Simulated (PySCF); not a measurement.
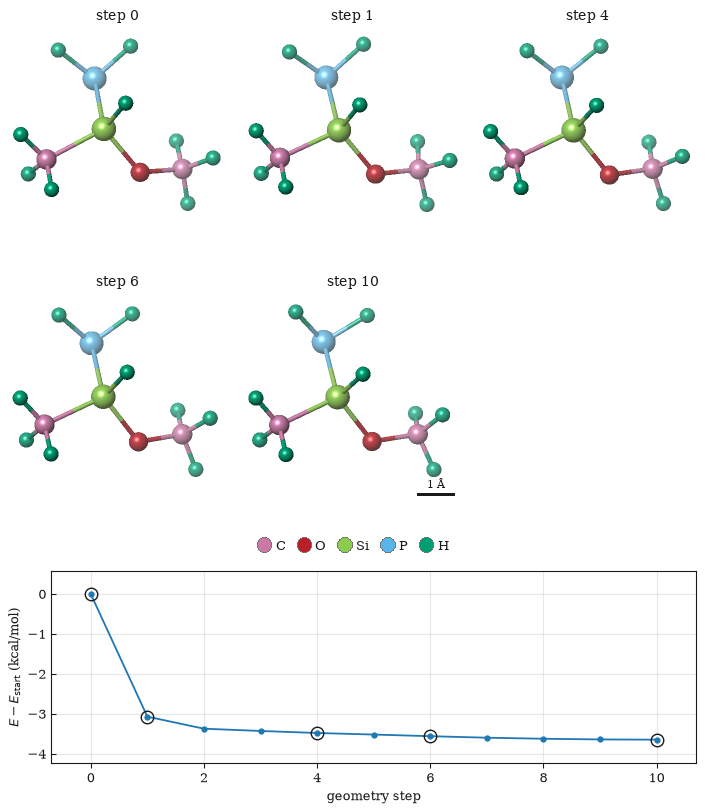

Frames of a relaxation of C$_{2}$H$_{9}$OPSi, marked on the history of the run. A ball-and-stick model, seen at a tilt.

The start comes from GFN2-xTB. Its atoms were then displaced at random by about 0.01 Å.

Computed with PBE0-D3(BJ)/def2-SVP geometry optimisation, gas phase in PySCF. 

**Describe the path.**

Over 10 geometry steps the energy falls by 3.64 kcal/mol. The largest move after the best rigid fit is that of an H atom, 0.38 Å. Largest moves by element: H 0.38 Å, O 0.27 Å, P 0.18 Å, Si 0.12 Å, C 0.07 Å. Near-neighbour distances that change, for instance: H–P 1.392 → 1.430 Å, C–H 1.064 → 1.101 Å, O–Si 1.633 → 1.667 Å, C–O 1.423 → 1.398 Å. Bond angles that change, for instance: H–C–H 112.1° → 107.8°, C–O–Si 128.3° → 124.0°, H–C–H 104.7° → 108.3°. Among other motions, groups turn about C–O by about 30°. The run took 62 s on 1 thread of Arm Neoverse V1 (shared host). From step 0 to 1: an H atom moves most (0.17 Å), energy −3.07 kcal/mol. From step 1 to 4: an H atom moves most (0.13 Å), energy −0.41 kcal/mol. From step 4 to 6: an H atom moves most (0.13 Å), energy −0.08 kcal/mol. From step 6 to 10: an H atom moves most (0.16 Å), energy −0.09 kcal/mol.
